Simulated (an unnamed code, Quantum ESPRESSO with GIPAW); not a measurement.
# The ³¹P spectrum of Li₈P₆O₁₉ glass and what it is made of

The model of phosphate glass has 33 atoms (Li₈P₆O₁₉). It was melted and quenched by classical molecular dynamics and then relaxed with PBE. GIPAW shieldings (PBE, Quantum ESPRESSO) of its 6 P atoms became shifts by a line fitted to 6 measured values of crystals (zero: 85 % H₃PO₄ in water), with a scatter of 0.9 ppm. The spectrum is drawn for fast spinning at 14.1 T, each atom's line broadened by 4 ppm. The legend counts the atoms of each kind, Qⁿ having n bridging oxygens.

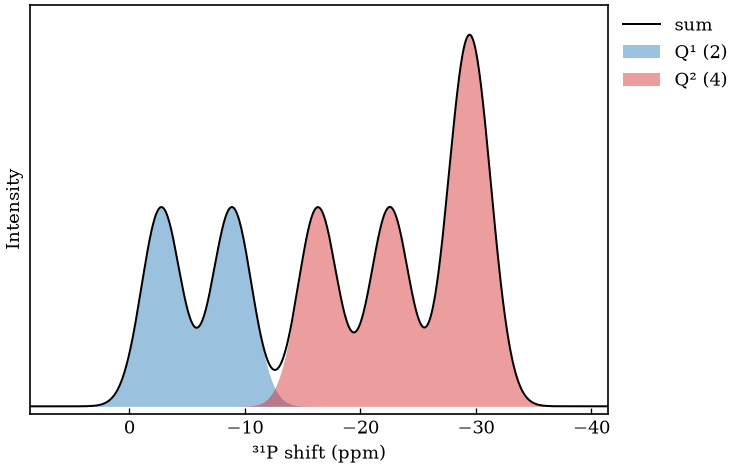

On average the isotropic shift is −5.8 ppm for Q¹ and −24.4 ppm for Q². Each atom has its own shift. A real glass has so many that they merge into a smooth band; with 6 atoms single humps mean little. The cell is small and was quenched fast, so it shows how the kinds of atom differ, not how many of each a real glass holds.

Values given without a source come from calculations.

Measured cost of this study's runs, whether or not they are used above (PBE, Li8P6O19, 33 atoms, k-mesh 2×2×2), on shared hosts:

| program | run | cutoff | hardware | wall time |
| --- | --- | --- | --- | --- |
| unnamed code | cell relaxation | 420 eV | 4 threads of Arm Neoverse V1 | 4.6 min |
| unnamed code | SCF and fields at the nuclei | 420 eV | 4 threads of Arm Neoverse V1 | 14 s |

Each time is that of one step. Some steps read the files of earlier runs, which need not all be listed here.

[This study's Quantum ESPRESSO runs used a patched development version (8.0dev).]
